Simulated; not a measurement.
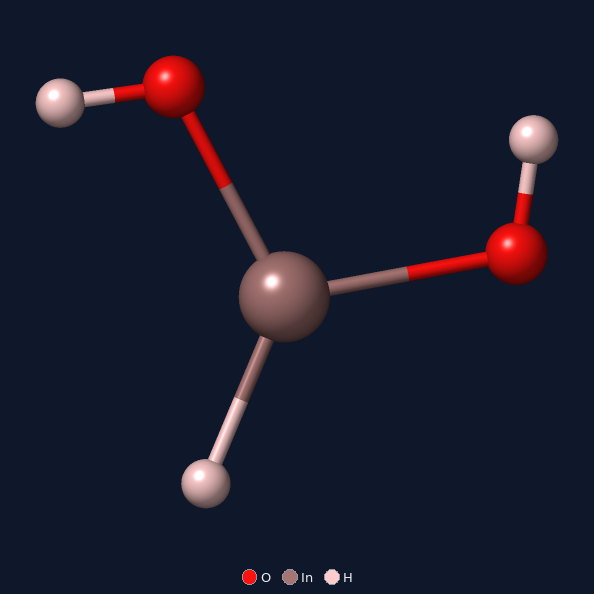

Computed geometry: PBE-D4/def2-SVP optimisation. No frequency run is at hand to confirm it as a minimum. Level of theory: RKS PBE-D4/def2-SVP, core potentials on In.

Predict the main results.

The species is H3InO2 (`[OH][InH][OH]`).
- dipole moment: 2.07 D

The run behind this (6 atoms in its input) took 19 s (wall time) on 2 threads (processor not recorded). The program was a development build.
